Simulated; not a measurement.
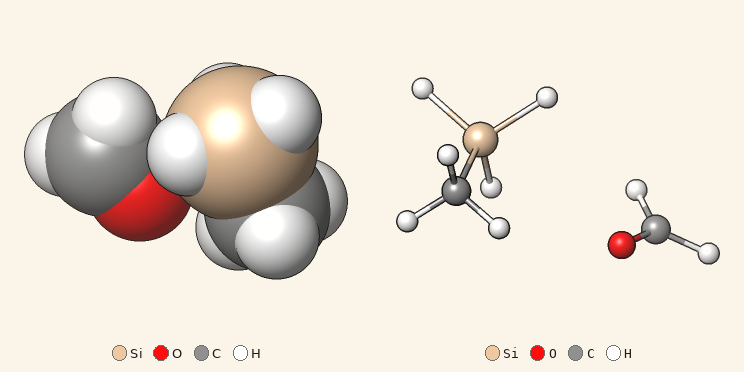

The same structure drawn twice, from different directions.

Computed geometry: PBE0-D4/def2-TZVP optimisation.

What does the picture show?

The species is C2H8OSi. Judged by distances it falls into 2 fragments: CH6Si, CH2O. Coordination: 1 Si tetrahedral; 1 C trigonal planar; 1 C tetrahedral.

The PBE0-D4/def2-TZVP run behind this (12 atoms in its input) took 4 min of wall time on 4 threads of Arm Neoverse V1. The host was shared, so the time is rough. The program was a development build.
